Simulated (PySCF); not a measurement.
```yaml
atoms:
  - { symbol: Bi, position_ang: [-0.0042, 0.8966, -0.0477] }
  - { symbol: C, position_ang: [1.7217, 0.6610, 1.6978] }
  - { symbol: N, position_ang: [2.5500, 0.7516, 2.5137] }
  - { symbol: C, position_ang: [-1.2101, -0.5292, 1.1981] }
  - { symbol: N, position_ang: [-1.8794, -1.1787, 1.8903] }
  - { symbol: C, position_ang: [1.1444, -0.6880, -1.1467] }
  - { symbol: N, position_ang: [1.7927, -1.4238, -1.7690] }
  - { symbol: C, position_ang: [-1.7389, 0.5788, -1.7701] }
  - { symbol: N, position_ang: [-2.5544, 0.6904, -2.5970] }
```

Core potentials replace the inner electrons of Bi.

Method: RKS PBE0, Bi def2-SVP with ECP60, C def2-SVP, N def2-SVP; non-relativistic Hamiltonian with scalar-relativistic core potentials where named; density fitting (PySCF 2.14.0).

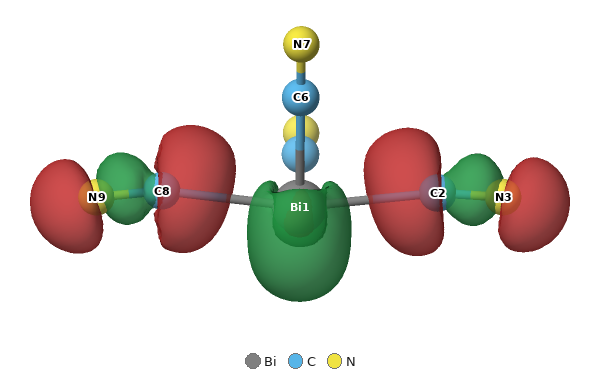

C$_{4}$BiN$_{4}$ (charge −1). The HOMO at ±0.1 Å⁻³ᐟ² (green and red are the two phases), seen from one side.

What is the character of this orbital?

It lies mainly on C2 (about 25 %), C8 (about 25 %), Bi1 (about 20 %), N3 (about 15 %) and N9 (about 15 %). Its energy is −4.30 eV.

Cost: the PySCF run behind this (9 atoms in its input) took 46 s of wall time on 4 threads of AMD EPYC (Zen 3). The host was shared with other jobs.
